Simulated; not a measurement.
# ReS: a scan of the volume

Aim, for ReS: follow energy and moments against volume.

Method: DFT r2SCAN, scalar-relativistic, plane waves, PAW.

1 further run of the same task is left out (it didn't finish). Runs told in other sessions of the task aren't counted.

### Step 1. The starting structure

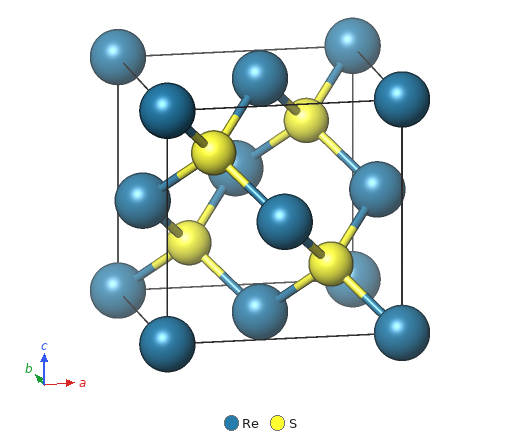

The starting structure, seen slightly off an axis (rhenium blue, sulfur yellow). Atoms on the faces are drawn again on the opposite ones. The cell drawn here is the conventional one.

Coordinates:

```xyz
2
Lattice="0.0000 2.6045 2.6045 2.6045 0.0000 2.6045 2.6045 2.6045 0.0000" Properties=species:S:1:pos:R:3 pbc="T T T"
Re    0.0000    0.0000    0.0000
S     1.3023    1.3023    1.3023
```

This cell was relaxed beforehand with the same method: volume 17.67 Å³/atom, gap on the mesh none (metal).

The structure is invented: a known structure type filled with these elements, not a reported compound.

### Step 2. V/V0 = 1.06, start: large parallel starting moments

input.yaml

```yaml
crystal:
  lattice:
    - [0.0, 2.655616255, 2.655616255]
    - [2.655616255, 0.0, 2.655616255]
    - [2.655616255, 2.655616255, 0.0]
  atoms:
    - { symbol: Re, position: [0.0, 0.0, 0.0], spin: 3.5 }
    - { symbol: S, position: [0.25, 0.25, 0.25] }
basis:
  ecutwfc: 500
kpoints:
  mp_grid: { grid: [14, 14, 14] }
hamiltonian:
  xc: r2scan
scf:
  occupations: { method: gaussian, width: 0.1 }
output:
  forces: true
  stress: true
  eigenvalues: true
  populations: true
magnetization:
  spin_polarized: true
```

The run is started by

```
> dft run input.yaml --threads 1 --pin off --max-ram 2560MiB --backend cpu --events-out ev --progress --plain --runs-dir out
```

Standard output, shortened:

```text
Warning: RAYON_NUM_THREADS=1 ignored (pool sized by the plan → 1); use --threads N
[...]
Pseudopotentials: kind: paw
Pseudopotential: Re, paw, valence charge 15, recommended cutoff 500 eV (meta_gga), Re.paw
Pseudopotential: S, paw, valence charge 6, recommended cutoff 500 eV (meta_gga), S.paw
Functional definition: r2SCAN
[...]
Crystal: 2 atoms, lattice volume = 37.456 Å³
Basis set: ecut = 500 eV, 941 PW (Γ), exchange–correlation on 120×120×120 points (64 copies of the dense FFT grid, shifted against one another)
Bands: 17, of which v1, the nominal top of the filled ones, is band 11 counted from 1 (10 counted from 0)
Symmetry: 24 space group operations
Space group: F-43m (ITA 216), of the structure as read, at distance tolerance 3.3e-5 Å
Magnetic group: BNS 216.74 (UNI 1576), of the structure as read, at distance tolerance 3.3e-5 Å
k-points: 104 of 2744 (time reversal used)
[...]
Starting moments: Σ|m| = 3.5 μB on 1 of 2 sites
[...]
SCF iter   1: F=—  HF=-11784.008862 eV  |F-HF|=—  |Δ(HF+E_count)|=         —  Δρ=3.68e-2 (↑3.68e-2 ↓3.61e-2)  dr2=4.52e-1  dr2_τ=7.74e-2  dr2_m=3.14e-1  M=2.063 μB ∫|m|=2.283 μB  β_m=0.73  ethr=2.05e-3  ⟨swp⟩=1.5  Hψ=25918  notcnv=0
[...]
spin=Collinear: Kerker preconditioning applied to the charge; magnetization (m = ρ↑ − ρ↓) channel mixes plain (no charge-response kernel on spin).
[...]
SCF iter  24: F=-11786.089948 eV  HF=-11786.089948 eV  |F-HF|=1.82e-11  |Δ(HF+E_count)|=  3.27e-10  Δρ=1.76e-7 (↑1.12e-7 ↓1.76e-7)  dr2=3.33e-11  dr2_τ=9.18e-13  dr2_m=8.78e-13  M=-0.241 μB ∫|m|=0.249 μB  ethr=1.25e-12  ⟨swp⟩=3.0  Hψ=7423  notcnv=0
[...]
this state was not tested for a lower state beside it, because the mixer in use, unlike msr1, does not test its closes by its own steps (another_mixer; see scf.mixing.algorithm and scf.lower_state_search)
SCF converged after 24 iterations
Magnetization: -0.2409 μB (10.3796 up, 10.6204 down)
Absolute magnetization: 0.2492 μB (∫|ρ↑−ρ↓|, with the PAW one-centre terms)
Spin contamination: 0.0033 ħ² per cell (⟨S²⟩ above its minimum at these occupations)
Per-site moments (μB) at R_I (Å): [(-0.14124874449508731, 0.9486803450573188), (-0.006087843193897308, 0.9486803450573188)]
Free energy (F): -11786.089948 eV
[...]
E sigma→0 (E₀):  -11786.084701 eV
Entropy (-TS):   -0.010495 eV (-5.248 meV/atom)
Fermi energy:    12.826023 eV
[...]
--- Forces (eV/Å), atoms counted from 1 ---
  atom   1  Re    -0.00000000     0.00000000    -0.00000000
  atom   2  S     -0.00000000     0.00000000    -0.00000000
[...]
--- Stress (GPa, compression-positive) ---
       -9.529363      -0.000000       0.000000
        0.000000      -9.529363      -0.000000
        0.000000      -0.000000      -9.529363
  P = ⅓ Tr σ = -9.5294 GPa (-95.294 kbar)
--- Band table (eV; the first three rows and the last of 208) ---
  k-point 0 ↑: bands = ["-68.6083", "-29.9551", "-29.9551", "-29.9551", "-3.4467", "6.5352", "6.5352", "6.5352", "11.7681", "11.7681", "14.3419", "17.7012", "17.7012", "17.7012", "21.1453", "21.1453", "21.1453"]
[...]
--- Löwdin populations: 2 sites ---
  site symbol       q [e]    m [muB]
     0     Re     14.8481    -0.2204
     1      S      5.8502    -0.0084
  spilling = 0.014366 (of n_electrons = 21.000000)
```

It took 2.2 min on 1 thread of Intel Xeon at 2.50GHz (Skylake/Cascade Lake), shared host; peak memory 0.61 GiB.

This run gives -5893.0424 eV/atom at zero smearing, pressure -9.53 GPa and no gap on the mesh. Site moments in spheres: Re -0.14 μB; cell moment -0.24 μB. The log warns that the starting moments were lost; that the state wasn't tested for a lower one.

### Step 3. V/V0 = 1.12, start: large parallel starting moments

input.yaml: that of step 2 with these lines changed.

```diff
@@ -2,5 +2,5 @@
   lattice:
-    - [0.0, 2.655616255, 2.655616255]
-    - [2.655616255, 0.0, 2.655616255]
-    - [2.655616255, 2.655616255, 0.0]
+    - [0.0, 2.7048054786, 2.7048054786]
+    - [2.7048054786, 0.0, 2.7048054786]
+    - [2.7048054786, 2.7048054786, 0.0]
   atoms:
```

The run is started by

```
> dft run input.yaml --threads 1 --pin off --max-ram 2560MiB --backend cpu --events-out ev --progress --plain --runs-dir out
```

Standard output, shortened:

```text
Warning: RAYON_NUM_THREADS=1 ignored (pool sized by the plan → 1); use --threads N
[...]
[... 4 set-up lines as earlier in the session ...]
[...]
Crystal: 2 atoms, lattice volume = 39.577 Å³
Basis set: ecut = 500 eV, 965 PW (Γ), exchange–correlation on 120×120×120 points (64 copies of the dense FFT grid, shifted against one another)
Bands: 17, of which v1, the nominal top of the filled ones, is band 11 counted from 1 (10 counted from 0)
[... 1 set-up line as earlier in the session ...]
Space group: F-43m (ITA 216), of the structure as read, at distance tolerance 3.4e-5 Å
Magnetic group: BNS 216.74 (UNI 1576), of the structure as read, at distance tolerance 3.4e-5 Å
k-points: 104 of 2744 (time reversal used)
[...]
Free energy (F): -11785.916406 eV
[...]
E sigma→0 (E₀):  -11785.910866 eV
Entropy (-TS):   -0.011082 eV (-5.541 meV/atom)
Fermi energy:    11.906208 eV
[...]
--- Forces (eV/Å), atoms counted from 1 ---
  atom   1  Re    -0.00000000     0.00000000    -0.00000000
  atom   2  S     -0.00000000     0.00000000     0.00000000
[...]
--- Stress (GPa, compression-positive) ---
      -16.301798       0.000000       0.000000
        0.000000     -16.301798      -0.000000
        0.000000      -0.000000     -16.301798
  P = ⅓ Tr σ = -16.3018 GPa (-163.018 kbar)
--- Band table (eV; the first three rows and the last of 208) ---
  k-point 0 ↑: bands = ["-69.5713", "-30.8914", "-30.8914", "-30.8914", "-4.0649", "5.8922", "5.8922", "5.8922", "10.9443", "10.9443", "13.2228", "16.4888", "16.4888", "16.4888", "19.9095", "19.9095", "19.9095"]
[...]
--- Löwdin populations: 2 sites ---
  site symbol       q [e]    m [muB]
     0     Re     14.8063    -0.2199
     1      S      5.9057    -0.0067
  spilling = 0.013712 (of n_electrons = 21.000000)
```

Run time: 2.3 min. Hardware: 1 thread of Intel Xeon at 2.50GHz (Skylake/Cascade Lake), shared host; peak memory 0.62 GiB.

Read-out: -5892.9554 eV/atom at zero smearing, pressure -16.30 GPa and no gap on the mesh. Site moments in spheres: Re -0.14 μB; cell moment -0.24 μB. The log warns that the starting moments were lost; that the state wasn't tested for a lower one.

### Step 4. V/V0 = 1.2, start: large parallel starting moments

input.yaml: that of step 3 with these lines changed.

```diff
@@ -2,5 +2,5 @@
   lattice:
-    - [0.0, 2.7048054786, 2.7048054786]
-    - [2.7048054786, 0.0, 2.7048054786]
-    - [2.7048054786, 2.7048054786, 0.0]
+    - [0.0, 2.7677303656, 2.7677303656]
+    - [2.7677303656, 0.0, 2.7677303656]
+    - [2.7677303656, 2.7677303656, 0.0]
   atoms:
```

The run is started by

```
> dft run input.yaml --threads 1 --pin off --max-ram 2560MiB --backend cpu --events-out ev --progress --plain --runs-dir out
```

Standard output, shortened:

```text
Warning: RAYON_NUM_THREADS=1 ignored (pool sized by the plan → 1); use --threads N
[...]
[... 4 set-up lines as earlier in the session ...]
[...]
Crystal: 2 atoms, lattice volume = 42.403 Å³
Basis set: ecut = 500 eV, 1067 PW (Γ), exchange–correlation on 120×120×120 points (64 copies of the dense FFT grid, shifted against one another)
Bands: 17, of which v1, the nominal top of the filled ones, is band 11 counted from 1 (10 counted from 0)
[... 1 set-up line as earlier in the session ...]
Space group: F-43m (ITA 216), of the structure as read, at distance tolerance 3.5e-5 Å
Magnetic group: BNS 216.74 (UNI 1576), of the structure as read, at distance tolerance 3.5e-5 Å
k-points: 104 of 2744 (time reversal used)
[...]
Free energy (F): -11785.572091 eV
[...]
E sigma→0 (E₀):  -11785.566080 eV
Entropy (-TS):   -0.012021 eV (-6.011 meV/atom)
Fermi energy:    10.812605 eV
[...]
--- Forces (eV/Å), atoms counted from 1 ---
  atom   1  Re    -0.00000000     0.00000000    -0.00000000
  atom   2  S     -0.00000000     0.00000000    -0.00000000
[...]
--- Stress (GPa, compression-positive) ---
      -22.232073       0.000000       0.000000
        0.000000     -22.232073      -0.000000
        0.000000      -0.000000     -22.232073
  P = ⅓ Tr σ = -22.2321 GPa (-222.321 kbar)
--- Band table (eV; the first three rows and the last of 208) ---
  k-point 0 ↑: bands = ["-70.7109", "-32.0051", "-32.0051", "-32.0051", "-4.7935", "5.1363", "5.1363", "5.1363", "9.9483", "9.9483", "11.8855", "15.0246", "15.0246", "15.0246", "18.4861", "18.4861", "18.4861"]
[...]
--- Löwdin populations: 2 sites ---
  site symbol       q [e]    m [muB]
     0     Re     14.7575    -0.2013
     1      S      5.9727    -0.0047
  spilling = 0.012847 (of n_electrons = 21.000000)
```

It took 3.4 min on 1 thread of Intel Xeon at 2.50GHz (Skylake/Cascade Lake), shared host; peak memory 0.63 GiB.

Result: -5892.7830 eV/atom at zero smearing, pressure -22.23 GPa and no gap on the mesh. Site moments in spheres: Re -0.14 μB; cell moment -0.22 μB. The log warns that the starting moments were lost; that the state wasn't tested for a lower one.

### Step 5. V/V0 = 1.3, start: large parallel starting moments

input.yaml: that of step 4 with these lines changed.

```diff
@@ -2,5 +2,5 @@
   lattice:
-    - [0.0, 2.7677303656, 2.7677303656]
-    - [2.7677303656, 0.0, 2.7677303656]
-    - [2.7677303656, 2.7677303656, 0.0]
+    - [0.0, 2.8425698629, 2.8425698629]
+    - [2.8425698629, 0.0, 2.8425698629]
+    - [2.8425698629, 2.8425698629, 0.0]
   atoms:
```

The run is started by

```
> dft run input.yaml --threads 1 --pin off --max-ram 2560MiB --backend cpu --events-out ev --progress --plain --runs-dir out
```

Standard output, shortened:

```text
Warning: RAYON_NUM_THREADS=1 ignored (pool sized by the plan → 1); use --threads N
[...]
[... 4 set-up lines as earlier in the session ...]
[...]
Crystal: 2 atoms, lattice volume = 45.937 Å³
Basis set: ecut = 500 eV, 1211 PW (Γ), exchange–correlation on 120×120×120 points (64 copies of the dense FFT grid, shifted against one another)
Bands: 17, of which v1, the nominal top of the filled ones, is band 11 counted from 1 (10 counted from 0)
[... 1 set-up line as earlier in the session ...]
Space group: F-43m (ITA 216), of the structure as read, at distance tolerance 3.6e-5 Å
Magnetic group: BNS 216.74 (UNI 1576), of the structure as read, at distance tolerance 3.6e-5 Å
k-points: 104 of 2744 (time reversal used)
[...]
Free energy (F): -11785.031550 eV
[...]
E sigma→0 (E₀):  -11785.025287 eV
Entropy (-TS):   -0.012526 eV (-6.263 meV/atom)
Fermi energy:    9.615624 eV
[...]
--- Forces (eV/Å), atoms counted from 1 ---
  atom   1  Re    -0.00000000     0.00000000    -0.00000000
  atom   2  S     -0.00000000     0.00000000    -0.00000000
[...]
--- Stress (GPa, compression-positive) ---
      -26.286124       0.000000       0.000000
       -0.000000     -26.286124      -0.000000
        0.000000      -0.000000     -26.286124
  P = ⅓ Tr σ = -26.2861 GPa (-262.861 kbar)
--- Band table (eV; the first three rows and the last of 208) ---
  k-point 0 ↑: bands = ["-71.9478", "-33.2260", "-33.2260", "-33.2260", "-5.5793", "4.3241", "4.3241", "4.3241", "8.8113", "8.8113", "10.4105", "13.4106", "13.4106", "13.4106", "16.9755", "16.9755", "16.9755"]
[...]
--- Löwdin populations: 2 sites ---
  site symbol       q [e]    m [muB]
     0     Re     14.7070    -0.1022
     1      S      6.0462    -0.0017
  spilling = 0.011752 (of n_electrons = 21.000000)
```

It took 2.8 min on 1 thread of Intel Xeon at 2.50GHz (Skylake/Cascade Lake), shared host; peak memory 0.65 GiB.

This run gives -5892.5126 eV/atom at zero smearing, pressure -26.29 GPa and no gap on the mesh. Site moments in spheres: Re -0.07 μB; cell moment -0.11 μB. The log warns that the starting moments were lost; that the state wasn't tested for a lower one.

### Step 6. The sweep of the volume side by side

The cell is scaled evenly at fixed fractional positions; V0 is the volume of the base cell. Start: large parallel starting moments. Site moments are spin moments in atom-centred spheres that scale with the neighbour distance.

```
V/V0  energy above the lowest (meV/atom)  pressure (GPa)  cell moment (μB)  site moments (μB)
1.06                                0.00            -9.5             -0.24           Re -0.14
1.12                                86.9           -16.3             -0.24           Re -0.14
1.20                                 259           -22.2             -0.22           Re -0.14
1.30                                 530           -26.3             -0.11           Re -0.07
```

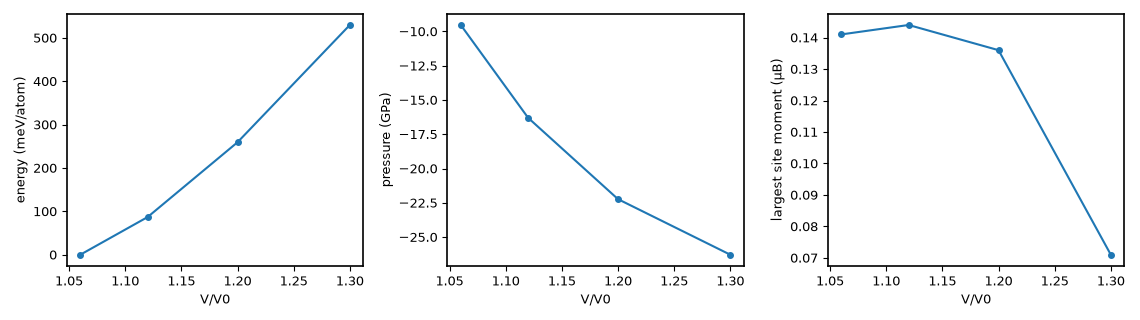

Energy above the lowest point and pressure, with the largest site moment against volume.

### Step 7. What came out

| quantity | value |
| --- | --- |
| lowest point, start “large parallel starting moments” | V/V0 = 1.06 |

What this shows: For the start “large parallel starting moments” the lowest point lies at V/V0 = 1.06, the smallest volume tried; all points are expanded cells, and the minimum lies below them. The largest site moment goes from 0.14 μB at the smallest volume to 0.07 μB at the largest. The magnetic state reached may not be the lowest one. Spin-orbit coupling is left out for Re. The small moment in this metal comes from r2SCAN alone, which enlarges such moments; no other functional was run here.
